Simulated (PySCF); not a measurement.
Consider C4H11NSSi (SMILES C=CCN(C)[SiH2]S).

| atom | x (Å) | y (Å) | z (Å) |
| --- | --- | --- | --- |
| C | 2.3088 | 1.2849 | -0.1684 |
| C | 1.7106 | 0.1314 | 0.0598 |
| C | 0.5642 | -0.3897 | -0.7569 |
| N | -0.6251 | -0.5751 | 0.0615 |
| C | -0.6622 | -1.8288 | 0.7714 |
| Si | -2.0275 | 0.4002 | -0.0231 |
| S | -1.4730 | 2.3043 | -0.8452 |
| H | 2.0165 | 1.9218 | -0.9877 |
| H | 3.1208 | 1.6389 | 0.4442 |
| H | 2.0176 | -0.4896 | 0.8908 |
| H | 0.8382 | -1.3509 | -1.2117 |
| H | 0.3438 | 0.3162 | -1.5593 |
| H | -0.7573 | -2.6731 | 0.0789 |
| H | -1.5149 | -1.8415 | 1.4448 |
| H | 0.2464 | -1.9681 | 1.3604 |
| H | -3.0837 | -0.0468 | -0.9306 |
| H | -2.5227 | 0.6061 | 1.3358 |
| H | -0.5093 | 2.5661 | 0.0237 |

Geometry: GFN2-xTB.

Computed with PySCF, B3LYP/def2-SVPD, SCF density, gas phase.

Q: Predict the electron density and electron localisation function between the atoms.

A: C–N (1.44 Å): the density is about 1.9 e/Å³ at the midpoint; the ELF peaks at about 0.95 between the atoms: a shared electron pair.
C–H (1.09 Å): ρ at the midpoint is about 2 e/Å³; the ELF climbs to about 1 towards the hydrogen, as it does in any bond to H; a covalent bond by its length.

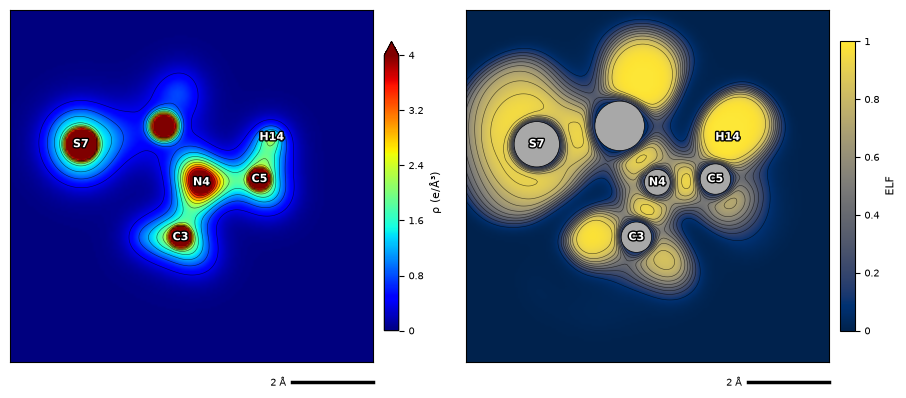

Computed electron density and electron localisation function on the plane of atoms C3, N4 and C5, in this order. Grey discs cover the atomic cores in the ELF map. 

Time and hardware: the TDDFT B3LYP/def2-SVPD run behind this (18 atoms in its input) took 2.2 min of wall time on one thread of Intel Xeon at 2.5 GHz, with a peak memory of 1.1 GiB. The host was shared with other jobs, which can slow a run.
